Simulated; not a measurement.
# Ga on the B site in BAs: how the atoms around it move

Ga on the B site in BAs, a crystal with space group F4̄3m: neutral, in a supercell of 54 atoms. The atoms were relaxed with r²SCAN.

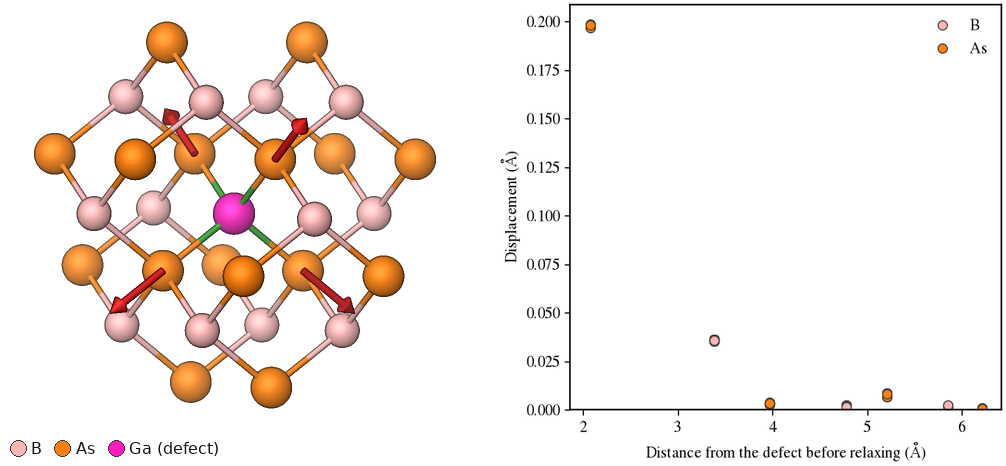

Left: the surroundings of the defect before relaxing, with arrows 8 times as long as the displacements. Right: how far each other atom moves.

The nearest neighbours of the Ga atom are four As. Their distance from it grows from 2.07 to 2.27 Å on average. The largest displacement of another atom is 0.20 Å; beyond 5.1 Å, half the shortest distance between a defect and its periodic image, no atom moves by more than 0.01 Å.

Run time: 2.9 min on 8 threads of Arm Neoverse V2, shared host (relaxation of atoms, r2SCAN, GaB26As27, 54 atoms, k-mesh 2×2×2, cutoff 500 eV).
